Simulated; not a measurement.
# Unfolded bands of a BP sheet with Al

A BP sheet with one atom replaced by Al in a cell of 18 atoms. The left panel holds the bands of the unchanged small cell, the right one the changed cell's states, each weighed by how much of the small cell's wave vector k it holds. For this picture levels are drawn 160 meV wide (full width at half height); bright means much weight. Lines join levels by number, so crossings can look like narrow gaps. Taken from a PBE calculation by the program (a plane-wave cutoff of 420 eV and 6 × 6 × 1 k-points). Zero is the highest filled state on the path of each.

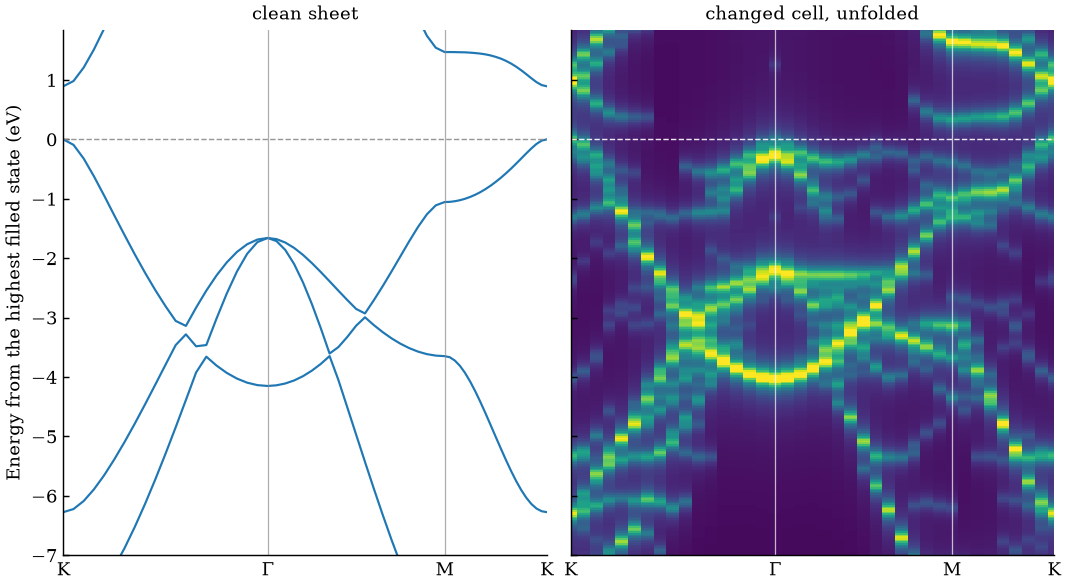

Below the highest filled state on the path, down to −5.0 eV, 6 % of the weight still sits in levels that hold at least 0.8 of a state (levels at one energy counted together); 81 % is spread over levels that hold less than half. So the Al atom mixes the small cell's wave vectors strongly. On this path the gap is 0.34 eV, against 0.89 eV in the unchanged cell. Levels brought in by the Al atom can lie inside the old gap and count here. One arrangement in one small supercell stands for many here, so single split levels mean little. Spin–orbit coupling is left out.

Wall times of the underlying runs (cutoff 420 eV), all on 4 threads of Arm Neoverse V2, shared host:

| run | level | formula | atoms | k-mesh | wall time |
| --- | --- | --- | --- | --- | --- |
| SCF, fields at the nuclei, bands and DOS | PBE | BP | 2 | 24×24×1 | 7.1 s |
| SCF, states at listed k-points, fields at the nuclei and DOS | PBE, spin-polarised | AlB9P8 | 18 | 6×6×1 | 7.7 min |
